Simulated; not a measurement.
Molecular dynamics of WH3Cl3O (part 1 of 5)

- system: WH3Cl3O
- method: RKS PBE/def2-SVP

It belongs to a series of runs on one base structure; here: dynamics from the highest image of the converged band. Figures and captions count atoms from 1; the log counts them from 0 in places.

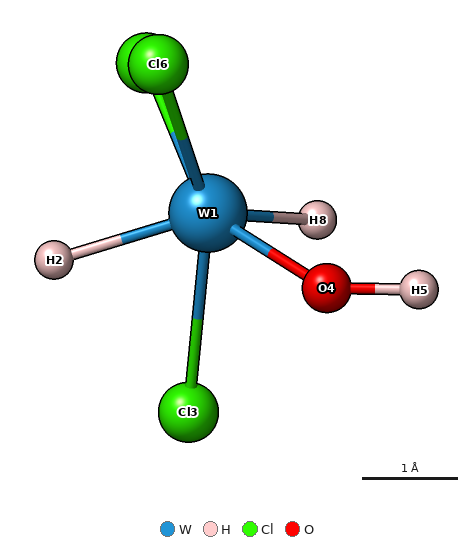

The starting structure (ball-and-stick view, seen at a tilt; atoms are numbered from 1 in the order of the input). Sticks mark near contacts. Bond lengths as drawn: Cl–W 2.30 to 2.38 Å, H–O 0.98 Å, H–W 1.69 Å and O–W 1.87 Å.

The input
```yaml
crystal:
  periodic: [false, false, false]
  atoms:
    - { symbol: W, position_ang: [-0.105444, 0.039554, 0.190979] }
    - { symbol: H, position_ang: [0.24172, -0.447219, 1.776704] }
    - { symbol: Cl, position_ang: [2.187832, 0.445659, 0.683713] }
    - { symbol: O, position_ang: [-0.273252, 1.848817, -0.256837] }
    - { symbol: H, position_ang: [-0.311157, 2.381102, -1.072964] }
    - { symbol: Cl, position_ang: [-2.376975, -0.04752, 0.698705] }
    - { symbol: Cl, position_ang: [-0.247211, -2.206639, -0.286131] }
    - { symbol: H, position_ang: [0.801484, -0.186656, -1.22287] }
basis:
  gaussian: { orbitals: def2-SVP }
hamiltonian:
  xc: pbe
md:
  timestep: 0.5
  n_steps: 200
  ensemble: nve
  temperature: 100.0
  initial_velocities: maxwell_boltzmann
  seed: 11917
```

Hardware: 4 threads of Arm Neoverse V2, 24 GiB of memory available, shared host.

Launch command:
```bash
dft run input.yaml --threads 4 --pin off --max-ram 5120MiB --backend cpu --events-out ev --progress --plain --runs-dir out
```

Output
```
Engine: dft, aarch64-unknown-linux-gnu
Functional definition: PBE
  parameter kappa = 0.804
  parameter beta = 0.06672455060314922
  exchange = pbe_x(kappa = kappa, mu = beta*pi^2/3)
  correlation = pbe_c(beta = beta)
1209 factors; their error is unknown
mean field evaluation 1: about -41457.0397 eV, gradient 5.7e1 eV
mean field evaluation 2: about -41304.1268 eV, gradient 2.3e2 eV
mean field evaluation 4: about -41461.3459 eV, gradient 2.9e1 eV
mean field evaluation 8: about -41463.3812 eV, gradient 6.6e-1 eV
mean field evaluation 16: about -41463.3120 eV, gradient 5.5e-3 eV
mean field -41463.31195658 eV, -1523.7486095621 hartree, gradient 4.1e-5 eV, S^2 0.000000; 0 other end points of the search recorded, 0 dependent functions left out
the calculation of the forces begins
reference -41463.31202419 eV, -1523.7486120468 hartree; 38, 38 occupied and 77, 77 virtual orbitals, 1209 factors
md step     0: t =     0.00 fs  T =   100.0 K  F+E_penalty+E_count = -41463.31195658 eV  E_kin = 0.077556 eV  conserved = -41463.23440058 eV  (34 SCF iters)
these checks for a lower state are left out or cut short: starts, cluster_reference, orbital_swaps, neighbouring_geometries, increment
1209 factors; their error is unknown
mean field -41463.31053933 eV, -1523.7485574791 hartree, gradient 1.7e-5 eV, S^2 0.000000; 0 other end points of the search recorded, 0 dependent functions left out
the calculation of the forces begins
reference -41463.31060697 eV, -1523.7485599646 hartree; 38, 38 occupied and 77, 77 virtual orbitals, 1209 factors
md step     1: t =     0.50 fs  T =    98.2 K  F+E_penalty+E_count = -41463.31053933 eV  E_kin = 0.076166 eV  conserved = -41463.23437362 eV  (35 SCF iters)
[... from here on the SCF iterations and repeated set-up lines of each step are left out, up to the last step ...]
md step     2: t =     1.00 fs  T =    93.4 K  F+E_penalty+E_count = -41463.30672255 eV  E_kin = 0.072421 eV  conserved = -41463.23430161 eV  (35 SCF iters)
md step     3: t =     1.50 fs  T =    86.9 K  F+E_penalty+E_count = -41463.30161631 eV  E_kin = 0.067402 eV  conserved = -41463.23421465 eV  (35 SCF iters)
md step     4: t =     2.00 fs  T =    80.5 K  F+E_penalty+E_count = -41463.29655861 eV  E_kin = 0.062407 eV  conserved = -41463.23415120 eV  (35 SCF iters)
md step     5: t =     2.50 fs  T =    75.3 K  F+E_penalty+E_count = -41463.29252844 eV  E_kin = 0.058392 eV  conserved = -41463.23413627 eV  (35 SCF iters)
md step     6: t =     3.00 fs  T =    71.7 K  F+E_penalty+E_count = -41463.28976599 eV  E_kin = 0.055599 eV  conserved = -41463.23416657 eV  (35 SCF iters)
md step     7: t =     3.50 fs  T =    69.1 K  F+E_penalty+E_count = -41463.28782167 eV  E_kin = 0.053608 eV  conserved = -41463.23421383 eV  (35 SCF iters)
md step     8: t =     4.00 fs  T =    66.7 K  F+E_penalty+E_count = -41463.28597799 eV  E_kin = 0.051733 eV  conserved = -41463.23424498 eV  (35 SCF iters)
md step     9: t =     4.50 fs  T =    63.8 K  F+E_penalty+E_count = -41463.28375308 eV  E_kin = 0.049511 eV  conserved = -41463.23424162 eV  (35 SCF iters)
md step    10: t =     5.00 fs  T =    60.6 K  F+E_penalty+E_count = -41463.28119057 eV  E_kin = 0.046984 eV  conserved = -41463.23420705 eV  (35 SCF iters)
md step    11: t =     5.50 fs  T =    57.6 K  F+E_penalty+E_count = -41463.27881799 eV  E_kin = 0.044657 eV  conserved = -41463.23416056 eV  (35 SCF iters)
md step    12: t =     6.00 fs  T =    55.7 K  F+E_penalty+E_count = -41463.27735229 eV  E_kin = 0.043226 eV  conserved = -41463.23412646 eV  (35 SCF iters)
md step    13: t =     6.50 fs  T =    55.7 K  F+E_penalty+E_count = -41463.27732350 eV  E_kin = 0.043200 eV  conserved = -41463.23412308 eV  (35 SCF iters)
md step    14: t =     7.00 fs  T =    57.5 K  F+E_penalty+E_count = -41463.27878323 eV  E_kin = 0.044626 eV  conserved = -41463.23415707 eV  (35 SCF iters)
md step    15: t =     7.50 fs  T =    60.6 K  F+E_penalty+E_count = -41463.28119932 eV  E_kin = 0.046978 eV  conserved = -41463.23422084 eV  (35 SCF iters)
md step    16: t =     8.00 fs  T =    63.5 K  F+E_penalty+E_count = -41463.28357625 eV  E_kin = 0.049282 eV  conserved = -41463.23429433 eV  (35 SCF iters)
md step    17: t =     8.50 fs  T =    65.0 K  F+E_penalty+E_count = -41463.28477551 eV  E_kin = 0.050425 eV  conserved = -41463.23435009 eV  (35 SCF iters)
md step    18: t =     9.00 fs  T =    63.9 K  F+E_penalty+E_count = -41463.28394654 eV  E_kin = 0.049583 eV  conserved = -41463.23436307 eV  (35 SCF iters)
md step    19: t =     9.50 fs  T =    60.1 K  F+E_penalty+E_count = -41463.28091167 eV  E_kin = 0.046589 eV  conserved = -41463.23432316 eV  (35 SCF iters)
md step    20: t =    10.00 fs  T =    54.2 K  F+E_penalty+E_count = -41463.27631517 eV  E_kin = 0.042072 eV  conserved = -41463.23424327 eV  (35 SCF iters)
md step    21: t =    10.50 fs  T =    48.0 K  F+E_penalty+E_count = -41463.27141211 eV  E_kin = 0.037255 eV  conserved = -41463.23415714 eV  (35 SCF iters)
md step    22: t =    11.00 fs  T =    43.1 K  F+E_penalty+E_count = -41463.26754641 eV  E_kin = 0.033444 eV  conserved = -41463.23410235 eV  (35 SCF iters)
md step    23: t =    11.50 fs  T =    40.6 K  F+E_penalty+E_count = -41463.26557765 eV  E_kin = 0.031479 eV  conserved = -41463.23409842 eV  (35 SCF iters)
md step    24: t =    12.00 fs  T =    40.5 K  F+E_penalty+E_count = -41463.26558368 eV  E_kin = 0.031447 eV  conserved = -41463.23413620 eV  (35 SCF iters)
md step    25: t =    12.50 fs  T =    42.3 K  F+E_penalty+E_count = -41463.26699700 eV  E_kin = 0.032811 eV  conserved = -41463.23418622 eV  (35 SCF iters)
md step    26: t =    13.00 fs  T =    44.9 K  F+E_penalty+E_count = -41463.26904709 eV  E_kin = 0.034827 eV  conserved = -41463.23421980 eV  (35 SCF iters)
md step    27: t =    13.50 fs  T =    47.7 K  F+E_penalty+E_count = -41463.27120393 eV  E_kin = 0.036980 eV  conserved = -41463.23422437 eV  (36 SCF iters)
md step    28: t =    14.00 fs  T =    50.5 K  F+E_penalty+E_count = -41463.27338059 eV  E_kin = 0.039174 eV  conserved = -41463.23420641 eV  (36 SCF iters)
md step    29: t =    14.50 fs  T =    53.7 K  F+E_penalty+E_count = -41463.27584204 eV  E_kin = 0.041658 eV  conserved = -41463.23418375 eV  (36 SCF iters)
md step    30: t =    15.00 fs  T =    57.7 K  F+E_penalty+E_count = -41463.27893107 eV  E_kin = 0.044756 eV  conserved = -41463.23417520 eV  (36 SCF iters)
md step    31: t =    15.50 fs  T =    62.6 K  F+E_penalty+E_count = -41463.28277281 eV  E_kin = 0.048581 eV  conserved = -41463.23419220 eV  (36 SCF iters)
md step    32: t =    16.00 fs  T =    68.1 K  F+E_penalty+E_count = -41463.28708865 eV  E_kin = 0.052853 eV  conserved = -41463.23423548 eV  (36 SCF iters)
md step    33: t =    16.50 fs  T =    73.4 K  F+E_penalty+E_count = -41463.29118552 eV  E_kin = 0.056892 eV  conserved = -41463.23429399 eV  (36 SCF iters)
md step    34: t =    17.00 fs  T =    77.1 K  F+E_penalty+E_count = -41463.29413408 eV  E_kin = 0.059787 eV  conserved = -41463.23434753 eV  (36 SCF iters)
md step    35: t =    17.50 fs  T =    78.3 K  F+E_penalty+E_count = -41463.29509278 eV  E_kin = 0.060720 eV  conserved = -41463.23437243 eV  (35 SCF iters)
md step    36: t =    18.00 fs  T =    76.5 K  F+E_penalty+E_count = -41463.29367787 eV  E_kin = 0.059326 eV  conserved = -41463.23435150 eV  (36 SCF iters)
md step    37: t =    18.50 fs  T =    72.1 K  F+E_penalty+E_count = -41463.29022235 eV  E_kin = 0.055937 eV  conserved = -41463.23428542 eV  (36 SCF iters)
md step    38: t =    19.00 fs  T =    66.5 K  F+E_penalty+E_count = -41463.28575815 eV  E_kin = 0.051561 eV  conserved = -41463.23419681 eV  (36 SCF iters)
md step    39: t =    19.50 fs  T =    61.3 K  F+E_penalty+E_count = -41463.28165771 eV  E_kin = 0.047535 eV  conserved = -41463.23412316 eV  (35 SCF iters)
md step    40: t =    20.00 fs  T =    58.0 K  F+E_penalty+E_count = -41463.27906012 eV  E_kin = 0.044964 eV  conserved = -41463.23409636 eV  (35 SCF iters)
md step    41: t =    20.50 fs  T =    57.1 K  F+E_penalty+E_count = -41463.27838613 eV  E_kin = 0.044263 eV  conserved = -41463.23412336 eV  (36 SCF iters)
md step    42: t =    21.00 fs  T =    58.1 K  F+E_penalty+E_count = -41463.27923063 eV  E_kin = 0.045048 eV  conserved = -41463.23418252 eV  (35 SCF iters)
md step    43: t =    21.50 fs  T =    59.9 K  F+E_penalty+E_count = -41463.28068685 eV  E_kin = 0.046448 eV  conserved = -41463.23423866 eV  (35 SCF iters)
md step    44: t =    22.00 fs  T =    61.4 K  F+E_penalty+E_count = -41463.28187996 eV  E_kin = 0.047615 eV  conserved = -41463.23426517 eV  (36 SCF iters)
md step    45: t =    22.50 fs  T =    62.1 K  F+E_penalty+E_count = -41463.28238469 eV  E_kin = 0.048129 eV  conserved = -41463.23425571 eV  (36 SCF iters)
md step    46: t =    23.00 fs  T =    62.0 K  F+E_penalty+E_count = -41463.28233180 eV  E_kin = 0.048108 eV  conserved = -41463.23422367 eV  (36 SCF iters)
md step    47: t =    23.50 fs  T =    61.9 K  F+E_penalty+E_count = -41463.28221109 eV  E_kin = 0.048020 eV  conserved = -41463.23419131 eV  (35 SCF iters)
md step    48: t =    24.00 fs  T =    62.3 K  F+E_penalty+E_count = -41463.28252467 eV  E_kin = 0.048345 eV  conserved = -41463.23417926 eV  (36 SCF iters)
md step    49: t =    24.50 fs  T =    63.5 K  F+E_penalty+E_count = -41463.28346334 eV  E_kin = 0.049265 eV  conserved = -41463.23419819 eV  (35 SCF iters)
md step    50: t =    25.00 fs  T =    65.1 K  F+E_penalty+E_count = -41463.28473613 eV  E_kin = 0.050491 eV  conserved = -41463.23424560 eV  (36 SCF iters)
md step    51: t =    25.50 fs  T =    66.2 K  F+E_penalty+E_count = -41463.28561065 eV  E_kin = 0.051305 eV  conserved = -41463.23430549 eV  (36 SCF iters)
md step    52: t =    26.00 fs  T =    65.5 K  F+E_penalty+E_count = -41463.28516334 eV  E_kin = 0.050810 eV  conserved = -41463.23435369 eV  (36 SCF iters)
md step    53: t =    26.50 fs  T =    62.3 K  F+E_penalty+E_count = -41463.28266681 eV  E_kin = 0.048302 eV  conserved = -41463.23436473 eV  (36 SCF iters)
md step    54: t =    27.00 fs  T =    56.3 K  F+E_penalty+E_count = -41463.27798377 eV  E_kin = 0.043660 eV  conserved = -41463.23432387 eV  (36 SCF iters)
md step    55: t =    27.50 fs  T =    48.4 K  F+E_penalty+E_count = -41463.27178223 eV  E_kin = 0.037544 eV  conserved = -41463.23423840 eV  (36 SCF iters)
md step    56: t =    28.00 fs  T =    40.3 K  F+E_penalty+E_count = -41463.26541119 eV  E_kin = 0.031272 eV  conserved = -41463.23413909 eV  (36 SCF iters)
md step    57: t =    28.50 fs  T =    34.0 K  F+E_penalty+E_count = -41463.26042023 eV  E_kin = 0.026353 eV  conserved = -41463.23406754 eV  (36 SCF iters)
md step    58: t =    29.00 fs  T =    30.8 K  F+E_penalty+E_count = -41463.25792301 eV  E_kin = 0.023870 eV  conserved = -41463.23405334 eV  (36 SCF iters)
md step    59: t =    29.50 fs  T =    31.0 K  F+E_penalty+E_count = -41463.25814747 eV  E_kin = 0.024051 eV  conserved = -41463.23409676 eV  (34 SCF iters)
md step    60: t =    30.00 fs  T =    33.9 K  F+E_penalty+E_count = -41463.26043024 eV  E_kin = 0.026260 eV  conserved = -41463.23417023 eV  (35 SCF iters)
md step    61: t =    30.50 fs  T =    37.9 K  F+E_penalty+E_count = -41463.26363313 eV  E_kin = 0.029396 eV  conserved = -41463.23423704 eV  (35 SCF iters)
md step    62: t =    31.00 fs  T =    41.8 K  F+E_penalty+E_count = -41463.26670543 eV  E_kin = 0.032433 eV  conserved = -41463.23427199 eV  (35 SCF iters)
md step    63: t =    31.50 fs  T =    44.9 K  F+E_penalty+E_count = -41463.26907895 eV  E_kin = 0.034808 eV  conserved = -41463.23427084 eV  (34 SCF iters)
md step    64: t =    32.00 fs  T =    47.1 K  F+E_penalty+E_count = -41463.27074426 eV  E_kin = 0.036498 eV  conserved = -41463.23424673 eV  (35 SCF iters)
md step    65: t =    32.50 fs  T =    48.8 K  F+E_penalty+E_count = -41463.27205416 eV  E_kin = 0.037834 eV  conserved = -41463.23421992 eV  (34 SCF iters)
md step    66: t =    33.00 fs  T =    50.5 K  F+E_penalty+E_count = -41463.27340762 eV  E_kin = 0.039199 eV  conserved = -41463.23420853 eV  (35 SCF iters)
md step    67: t =    33.50 fs  T =    52.5 K  F+E_penalty+E_count = -41463.27496790 eV  E_kin = 0.040747 eV  conserved = -41463.23422088 eV  (35 SCF iters)
md step    68: t =    34.00 fs  T =    54.5 K  F+E_penalty+E_count = -41463.27652511 eV  E_kin = 0.042271 eV  conserved = -41463.23425437 eV  (35 SCF iters)
md step    69: t =    34.50 fs  T =    55.8 K  F+E_penalty+E_count = -41463.27754432 eV  E_kin = 0.043250 eV  conserved = -41463.23429444 eV  (35 SCF iters)
md step    70: t =    35.00 fs  T =    55.5 K  F+E_penalty+E_count = -41463.27739541 eV  E_kin = 0.043075 eV  conserved = -41463.23432004 eV  (35 SCF iters)
md step    71: t =    35.50 fs  T =    53.4 K  F+E_penalty+E_count = -41463.27568827 eV  E_kin = 0.041377 eV  conserved = -41463.23431114 eV  (35 SCF iters)
md step    72: t =    36.00 fs  T =    49.4 K  F+E_penalty+E_count = -41463.27257951 eV  E_kin = 0.038319 eV  conserved = -41463.23426045 eV  (35 SCF iters)
md step    73: t =    36.50 fs  T =    44.7 K  F+E_penalty+E_count = -41463.26887488 eV  E_kin = 0.034693 eV  conserved = -41463.23418159 eV  (35 SCF iters)
md step    74: t =    37.00 fs  T =    40.9 K  F+E_penalty+E_count = -41463.26580636 eV  E_kin = 0.031699 eV  conserved = -41463.23410724 eV  (34 SCF iters)
md step    75: t =    37.50 fs  T =    39.3 K  F+E_penalty+E_count = -41463.26452657 eV  E_kin = 0.030454 eV  conserved = -41463.23407275 eV  (34 SCF iters)
md step    76: t =    38.00 fs  T =    40.6 K  F+E_penalty+E_count = -41463.26556913 eV  E_kin = 0.031474 eV  conserved = -41463.23409475 eV  (34 SCF iters)
md step    77: t =    38.50 fs  T =    44.4 K  F+E_penalty+E_count = -41463.26859616 eV  E_kin = 0.034436 eV  conserved = -41463.23416011 eV  (34 SCF iters)
md step    78: t =    39.00 fs  T =    49.5 K  F+E_penalty+E_count = -41463.27259498 eV  E_kin = 0.038360 eV  conserved = -41463.23423527 eV  (35 SCF iters)
md step    79: t =    39.50 fs  T =    54.3 K  F+E_penalty+E_count = -41463.27639138 eV  E_kin = 0.042105 eV  conserved = -41463.23428668 eV  (35 SCF iters)
md step    80: t =    40.00 fs  T =    57.9 K  F+E_penalty+E_count = -41463.27916626 eV  E_kin = 0.044868 eV  conserved = -41463.23429872 eV  (35 SCF iters)
md step    81: t =    40.50 fs  T =    59.9 K  F+E_penalty+E_count = -41463.28070703 eV  E_kin = 0.046430 eV  conserved = -41463.23427736 eV  (35 SCF iters)
md step    82: t =    41.00 fs  T =    60.7 K  F+E_penalty+E_count = -41463.28132721 eV  E_kin = 0.047085 eV  conserved = -41463.23424236 eV  (35 SCF iters)
md step    83: t =    41.50 fs  T =    61.1 K  F+E_penalty+E_count = -41463.28156505 eV  E_kin = 0.047349 eV  conserved = -41463.23421577 eV  (35 SCF iters)
md step    84: t =    42.00 fs  T =    61.4 K  F+E_penalty+E_count = -41463.28183804 eV  E_kin = 0.047625 eV  conserved = -41463.23421281 eV  (35 SCF iters)
md step    85: t =    42.50 fs  T =    61.8 K  F+E_penalty+E_count = -41463.28220137 eV  E_kin = 0.047965 eV  conserved = -41463.23423664 eV  (34 SCF iters)
md step    86: t =    43.00 fs  T =    61.9 K  F+E_penalty+E_count = -41463.28229386 eV  E_kin = 0.048016 eV  conserved = -41463.23427770 eV  (35 SCF iters)
md step    87: t =    43.50 fs  T =    60.8 K  F+E_penalty+E_count = -41463.28148824 eV  E_kin = 0.047172 eV  conserved = -41463.23431664 eV  (35 SCF iters)
md step    88: t =    44.00 fs  T =    57.9 K  F+E_penalty+E_count = -41463.27920084 eV  E_kin = 0.044871 eV  conserved = -41463.23432987 eV  (35 SCF iters)
md step    89: t =    44.50 fs  T =    52.8 K  F+E_penalty+E_count = -41463.27525694 eV  E_kin = 0.040957 eV  conserved = -41463.23430043 eV  (35 SCF iters)
md step    90: t =    45.00 fs  T =    46.3 K  F+E_penalty+E_count = -41463.27014686 eV  E_kin = 0.035918 eV  conserved = -41463.23422891 eV  (35 SCF iters)
md step    91: t =    45.50 fs  T =    39.8 K  F+E_penalty+E_count = -41463.26500465 eV  E_kin = 0.030866 eV  conserved = -41463.23413881 eV  (35 SCF iters)
md step    92: t =    46.00 fs  T =    35.0 K  F+E_penalty+E_count = -41463.26123688 eV  E_kin = 0.027168 eV  conserved = -41463.23406886 eV  (35 SCF iters)
md step    93: t =    46.50 fs  T =    33.4 K  F+E_penalty+E_count = -41463.25992711 eV  E_kin = 0.025874 eV  conserved = -41463.23405271 eV  (35 SCF iters)
md step    94: t =    47.00 fs  T =    35.1 K  F+E_penalty+E_count = -41463.26132476 eV  E_kin = 0.027226 eV  conserved = -41463.23409827 eV  (35 SCF iters)
md step    95: t =    47.50 fs  T =    39.4 K  F+E_penalty+E_count = -41463.26472579 eV  E_kin = 0.030543 eV  conserved = -41463.23418241 eV  (35 SCF iters)
md step    96: t =    48.00 fs  T =    44.6 K  F+E_penalty+E_count = -41463.26882218 eV  E_kin = 0.034556 eV  conserved = -41463.23426598 eV  (35 SCF iters)
md step    97: t =    48.50 fs  T =    49.0 K  F+E_penalty+E_count = -41463.27230163 eV  E_kin = 0.037986 eV  conserved = -41463.23431573 eV  (35 SCF iters)
md step    98: t =    49.00 fs  T =    51.6 K  F+E_penalty+E_count = -41463.27436096 eV  E_kin = 0.040041 eV  conserved = -41463.23432002 eV  (35 SCF iters)
md step    99: t =    49.50 fs  T =    52.4 K  F+E_penalty+E_count = -41463.27490064 eV  E_kin = 0.040612 eV  conserved = -41463.23428857 eV  (35 SCF iters)
md step   100: t =    50.00 fs  T =    51.8 K  F+E_penalty+E_count = -41463.27438551 eV  E_kin = 0.040143 eV  conserved = -41463.23424268 eV  (34 SCF iters)
md step   101: t =    50.50 fs  T =    50.7 K  F+E_penalty+E_count = -41463.27350982 eV  E_kin = 0.039304 eV  conserved = -41463.23420579 eV  (35 SCF iters)
md step   102: t =    51.00 fs  T =    49.8 K  F+E_penalty+E_count = -41463.27283623 eV  E_kin = 0.038643 eV  conserved = -41463.23419301 eV  (35 SCF iters)
md step   103: t =    51.50 fs  T =    49.4 K  F+E_penalty+E_count = -41463.27255299 eV  E_kin = 0.038345 eV  conserved = -41463.23420798 eV  (35 SCF iters)
md step   104: t =    52.00 fs  T =    49.2 K  F+E_penalty+E_count = -41463.27241860 eV  E_kin = 0.038177 eV  conserved = -41463.23424148 eV  (35 SCF iters)
md step   105: t =    52.50 fs  T =    48.5 K  F+E_penalty+E_count = -41463.27191032 eV  E_kin = 0.037636 eV  conserved = -41463.23427432 eV  (35 SCF iters)
md step   106: t =    53.00 fs  T =    46.7 K  F+E_penalty+E_count = -41463.27052801 eV  E_kin = 0.036244 eV  conserved = -41463.23428423 eV  (35 SCF iters)
md step   107: t =    53.50 fs  T =    43.7 K  F+E_penalty+E_count = -41463.26813861 eV  E_kin = 0.033882 eV  conserved = -41463.23425672 eV  (35 SCF iters)
md step   108: t =    54.00 fs  T =    40.0 K  F+E_penalty+E_count = -41463.26519261 eV  E_kin = 0.030997 eV  conserved = -41463.23419544 eV  (35 SCF iters)
md step   109: t =    54.50 fs  T =    36.8 K  F+E_penalty+E_count = -41463.26265448 eV  E_kin = 0.028529 eV  conserved = -41463.23412502 eV  (35 SCF iters)
md step   110: t =    55.00 fs  T =    35.5 K  F+E_penalty+E_count = -41463.26161294 eV  E_kin = 0.027531 eV  conserved = -41463.23408151 eV  (34 SCF iters)
```

Cost: the PBE/def2-SVP dynamics run behind this (8 atoms in its input) took 4.4 min on 4 threads of Arm Neoverse V2. The machine was shared, and the program was a development build.
